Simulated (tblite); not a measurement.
**Geometry relaxation, with input and output: C4H4Si**

The run: geometry relaxation of C4H4Si, SMILES C#C[SiH2]C#C. Method and program: GFN1-xTB, R-SCC, ddPCM solvent (tblite 0.8.0).

The geometry comes from this level: PBE0-D4/def2-TZVP.

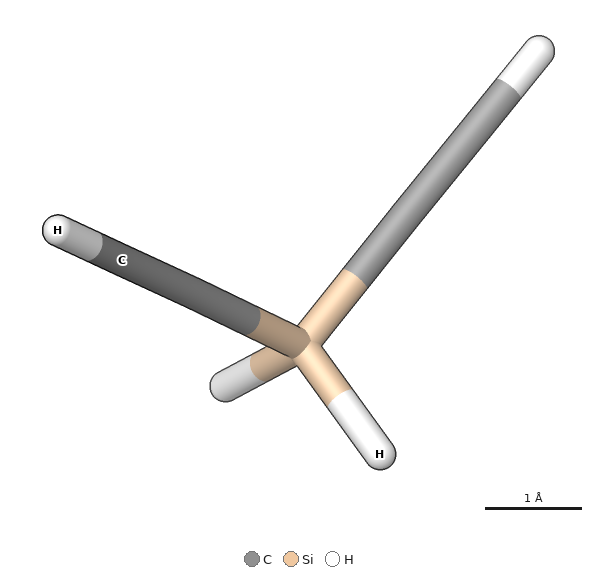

The starting structure (stick view, seen at a tilt). Bond lengths as drawn: C–C 1.21 Å, C–H 1.07 Å, C–Si 1.82 Å and H–Si 1.48 Å.

**Results in brief**

- outcome: converged
- total energy: −12.336487 hartree
- largest force: 0.019 eV/Å
- dipole moment: 0.88 D
- hardware: 1 thread of AMD EPYC (Zen 5), 16 GiB of memory available, shared host
- wall time: 1.2 s
- peak memory: 0.11 GiB

**Remarks**

Settings chosen away from the usual ones: fmax.

**Input (calc.py)**
```python
"""GFN1-xTB geometry optimisation with ASE"""
import json
import numpy as np
from ase import Atoms
from ase.units import Bohr
from tblite.ase import TBLite
from ase.units import Hartree
from ase.units import Debye
from ase.optimize import LBFGS

mol = Atoms(["C", "C", "Si", "C", "C", "H", "H", "H", "H"], positions=Bohr * np.array([
    [3.753185, -0.128501, 3.199306],
    [2.352709, -0.601311, 1.466050],
    [0.263617, -1.348887, -1.164827],
    [-2.367638, 0.868518, -1.225298],
    [-4.120737, 2.321906, -1.288226],
    [4.988121, 0.294041, 4.733953],
    [1.693384, -1.155379, -3.563646],
    [-0.726789, -3.948205, -0.850566],
    [-5.668800, 3.609944, -1.339060],
]))
start = mol.get_positions()

mol.calc = TBLite(
    method="GFN1-xTB",
    multiplicity=1,
    solvation=("ddX", 37.5, "pcm"),
    verbosity=0,
)
opt = LBFGS(mol, trajectory="opt.traj", logfile="-")
done = opt.run(fmax=0.02, steps=400)
print("converged:", done, "after", opt.nsteps, "steps")
print(f"Energy: {mol.get_potential_energy() / Hartree:.6f} Eh")
print(f"Dipole: {np.linalg.norm(mol.get_dipole_moment()) / Debye:.4f} D")
for a, q in zip(mol, mol.get_charges()):
    print(f"{a.symbol}{a.index + 1} {q:+.4f}")
print("Final positions (angstrom):")
for a in mol:
    print(f"{a.symbol:<2} {a.x:12.6f} {a.y:12.6f} {a.z:12.6f}")
print(f"largest displacement {np.linalg.norm(mol.positions - start, axis=1).max():.4f} angstrom")
json.dump(dict(energy=mol.get_potential_energy(), forces=mol.get_forces().tolist(), dipole=mol.get_dipole_moment().tolist(), charges=mol.get_charges().tolist(),
               symbols=mol.get_chemical_symbols(), start=start.tolist(), final=mol.positions.tolist(), success=bool(done)), open("results.json", "w"))
```

Command:
```bash
python calc.py
```

**Output**
```
Step     Time          Energy          fmax
LBFGS:    0 19:42:23     -335.664192        0.986924
LBFGS:    1 19:42:23     -335.660388        1.800373
LBFGS:    2 19:42:23     -335.691403        0.140190
LBFGS:    3 19:42:23     -335.692413        0.056257
LBFGS:    4 19:42:23     -335.692621        0.034363
LBFGS:    5 19:42:23     -335.692707        0.042467
LBFGS:    6 19:42:23     -335.692795        0.106172
LBFGS:    7 19:42:24     -335.692897        0.040849
LBFGS:    8 19:42:24     -335.692924        0.019093
converged: True after 8 steps
Energy: -12.336488 Eh
Dipole: 0.8765 D
C1 -0.0161
C2 -0.1024
Si3 +0.2329
C4 -0.1023
C5 -0.0161
H6 +0.0671
H7 -0.0651
H8 -0.0651
H9 +0.0671
Final positions (angstrom):
C      1.989966    -0.066002     1.698608
C      1.248508    -0.322889     0.774208
Si     0.142785    -0.731841    -0.631970
C     -1.254967     0.456762    -0.653350
C     -2.185760     1.233632    -0.681316
H      2.639917     0.157254     2.507027
H      0.885786    -0.613928    -1.869554
H     -0.377029    -2.071806    -0.453383
H     -3.000805     1.912317    -0.707368
largest displacement 0.0241 angstrom
```

**Trajectory as extended XYZ (Å, eV, eV/Å), 9 frames, from step=0 to step=8**
```
9
Properties=species:S:1:pos:R:3:forces:R:3 step=0 energy=-335.66419
C     1.9861   -0.0680    1.6930    0.6004   0.2126   0.7539
C     1.2450   -0.3182    0.7758   -0.3040  -0.1063  -0.3793
Si    0.1395   -0.7138   -0.6164    0.1343  -0.7321  -0.6332
C    -1.2529    0.4596   -0.6484    0.3756  -0.3132   0.0100
C    -2.1806    1.2287   -0.6817   -0.7477   0.6283  -0.0187
H     2.6396    0.1556    2.5051   -0.1045  -0.0365  -0.1310
H     0.8961   -0.6114   -1.8858   -0.2609  -0.0237   0.4418
H    -0.3846   -2.0893   -0.4501    0.1777   0.4793  -0.0471
H    -2.9998    1.9103   -0.7086    0.1291  -0.1084   0.0036
9
Properties=species:S:1:pos:R:3:forces:R:3 step=1 energy=-335.66039
C     1.9947   -0.0650    1.7038   -1.1103  -0.3696  -1.3682
C     1.2407   -0.3197    0.7704    1.0148   0.3201   1.2335
Si    0.1414   -0.7243   -0.6254    0.0807  -0.4467  -0.3874
C    -1.2475    0.4551   -0.6483   -1.2461   1.0159  -0.0637
C    -2.1913    1.2377   -0.6820    1.3700  -1.1311   0.0534
H     2.6381    0.1551    2.5032    0.2642   0.0944   0.3320
H     0.8924   -0.6117   -1.8795   -0.1487  -0.0246   0.2446
H    -0.3821   -2.0825   -0.4508    0.1047   0.2646  -0.0367
H    -2.9979    1.9087   -0.7086   -0.3295   0.2770  -0.0076
9
Properties=species:S:1:pos:R:3:forces:R:3 step=2 energy=-335.69140
C     1.9909   -0.0661    1.6992   -0.0845  -0.0235  -0.0988
C     1.2456   -0.3182    0.7764    0.0154  -0.0290  -0.0156
Si    0.1428   -0.7319   -0.6320    0.0109  -0.0603  -0.0519
C    -1.2536    0.4601   -0.6486   -0.0042  -0.0231  -0.0285
C    -2.1867    1.2339   -0.6817    0.1019  -0.0799   0.0078
H     2.6392    0.1555    2.5047    0.0818   0.0348   0.1084
H     0.8897   -0.6120   -1.8751   -0.0615  -0.0159   0.0969
H    -0.3802   -2.0777   -0.4513    0.0452   0.1042  -0.0203
H    -2.9994    1.9100   -0.7086   -0.1051   0.0926   0.0021
9
Properties=species:S:1:pos:R:3:forces:R:3 step=3 energy=-335.69241
C     1.9903   -0.0663    1.6985    0.0000   0.0041   0.0048
C     1.2455   -0.3188    0.7757   -0.0056  -0.0367  -0.0423
Si    0.1431   -0.7335   -0.6335   -0.0001   0.0010   0.0013
C    -1.2533    0.4593   -0.6491    0.0179  -0.0419  -0.0282
C    -2.1859    1.2334   -0.6816    0.0013   0.0027   0.0034
H     2.6404    0.1560    2.5062    0.0137   0.0124   0.0246
H     0.8885   -0.6123   -1.8731   -0.0309  -0.0127   0.0451
H    -0.3794   -2.0756   -0.4517    0.0243   0.0481  -0.0144
H    -3.0008    1.9112   -0.7085   -0.0207   0.0231   0.0056
9
Properties=species:S:1:pos:R:3:forces:R:3 step=4 energy=-335.69262
C     1.9901   -0.0662    1.6984    0.0006   0.0029   0.0040
C     1.2456   -0.3195    0.7750    0.0213  -0.0249  -0.0061
Si    0.1432   -0.7340   -0.6339   -0.0050   0.0242   0.0207
C    -1.2531    0.4586   -0.6497   -0.0050  -0.0209  -0.0268
C    -2.1856    1.2332   -0.6815   -0.0123   0.0128   0.0018
H     2.6408    0.1563    2.5069   -0.0115   0.0042  -0.0062
H     0.8877   -0.6126   -1.8718   -0.0131  -0.0098   0.0155
H    -0.3787   -2.0742   -0.4520    0.0118   0.0161  -0.0101
H    -3.0015    1.9119   -0.7084    0.0131  -0.0046   0.0071
9
Properties=species:S:1:pos:R:3:forces:R:3 step=5 energy=-335.69271
C     1.9899   -0.0662    1.6983    0.0181   0.0076   0.0244
C     1.2461   -0.3202    0.7748    0.0129  -0.0235  -0.0123
Si    0.1431   -0.7338   -0.6337   -0.0029   0.0242   0.0225
C    -1.2532    0.4581   -0.6504   -0.0343   0.0069  -0.0241
C    -2.1856    1.2333   -0.6815    0.0095  -0.0063   0.0015
H     2.6408    0.1565    2.5071   -0.0193   0.0016  -0.0157
H     0.8871   -0.6129   -1.8711   -0.0056  -0.0076   0.0038
H    -0.3783   -2.0734   -0.4523    0.0064   0.0035  -0.0073
H    -3.0015    1.9121   -0.7083    0.0153  -0.0064   0.0072
9
Properties=species:S:1:pos:R:3:forces:R:3 step=6 energy=-335.69279
C     1.9900   -0.0660    1.6986   -0.0399  -0.0165  -0.0522
C     1.2475   -0.3225    0.7737    0.0719   0.0124   0.0771
Si    0.1429   -0.7326   -0.6326   -0.0089   0.0167   0.0094
C    -1.2545    0.4569   -0.6527    0.0167  -0.0238  -0.0100
C    -2.1852    1.2332   -0.6813   -0.0641   0.0516  -0.0043
H     2.6404    0.1571    2.5072   -0.0108   0.0045  -0.0051
H     0.8856   -0.6138   -1.8691    0.0117  -0.0008  -0.0230
H    -0.3770   -2.0713   -0.4533   -0.0073  -0.0249   0.0003
H    -3.0013    1.9125   -0.7077    0.0308  -0.0191   0.0077
9
Properties=species:S:1:pos:R:3:forces:R:3 step=7 energy=-335.69290
C     1.9898   -0.0660    1.6985    0.0179   0.0030   0.0193
C     1.2483   -0.3229    0.7741    0.0071  -0.0062   0.0002
Si    0.1428   -0.7319   -0.6321    0.0012   0.0012   0.0025
C    -1.2547    0.4566   -0.6533   -0.0338   0.0216  -0.0080
C    -2.1856    1.2336   -0.6813    0.0105  -0.0111  -0.0024
H     2.6400    0.1572    2.5071   -0.0085   0.0050  -0.0026
H     0.8856   -0.6139   -1.8692    0.0085  -0.0001  -0.0163
H    -0.3769   -2.0714   -0.4534   -0.0051  -0.0178   0.0008
H    -3.0009    1.9123   -0.7075    0.0021   0.0045   0.0065
9
Properties=species:S:1:pos:R:3:forces:R:3 step=8 energy=-335.69292
C     1.9900   -0.0660    1.6986    0.0117   0.0012   0.0120
C     1.2485   -0.3229    0.7742    0.0038  -0.0070  -0.0036
Si    0.1428   -0.7318   -0.6320    0.0013  -0.0031  -0.0019
C    -1.2550    0.4568   -0.6533   -0.0162   0.0071  -0.0072
C    -2.1858    1.2336   -0.6813    0.0029  -0.0044  -0.0023
H     2.6399    0.1573    2.5070   -0.0015   0.0070   0.0059
H     0.8858   -0.6139   -1.8696    0.0039  -0.0007  -0.0086
H    -0.3770   -2.0718   -0.4534   -0.0020  -0.0094  -0.0003
H    -3.0008    1.9123   -0.7074   -0.0039   0.0092   0.0061
```

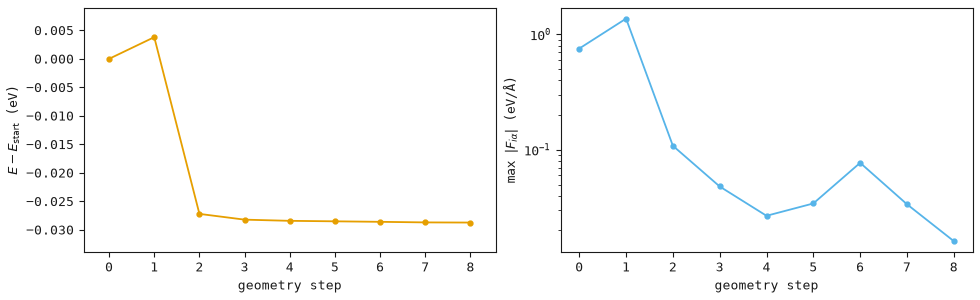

Progress of the relaxation, step by step (steps are counted from 0).

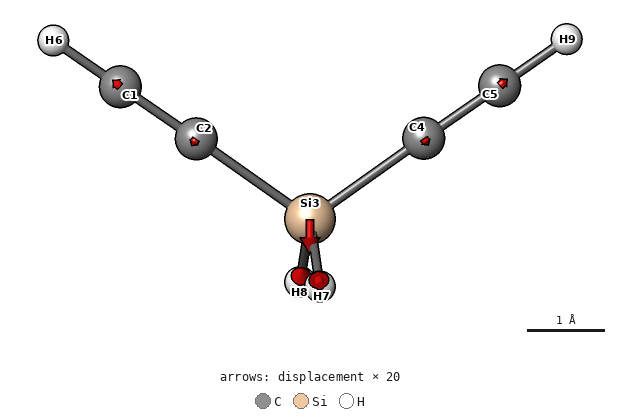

The starting structure with the displacements as red arrows, magnified 20 times (ball-and-stick view, seen on its broad side). The two geometries are laid on each other by the best rigid fit. Si3 moves most after the best rigid fit: 0.024 Å. Largest moves by element: Si 0.024 Å, H 0.019 Å, C 0.007 Å. Distances before and after: Si3–H7 1.481 → 1.448 Å, C2–Si3 1.821 → 1.835 Å, C1–C2 1.205 → 1.213 Å, C1–H6 1.066 → 1.061 Å. The energy falls by 0.029 eV in 8 geometry steps. Largest force component: 0.75 eV/Å at the start, 0.016 eV/Å at the end. (Atoms are counted from 1 in the order of the input.)

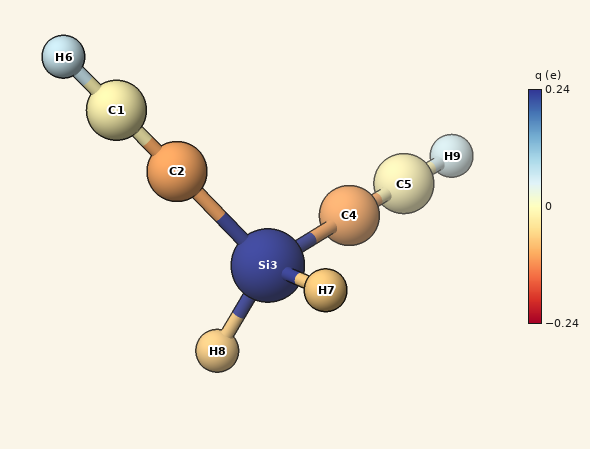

Mulliken charges, as the colour of each atom (ball-and-stick view, seen at a tilt; atoms are numbered from 1 in the order of the input). By element: C −0.10 to −0.02, Si +0.23 and H −0.07 to +0.07 e.
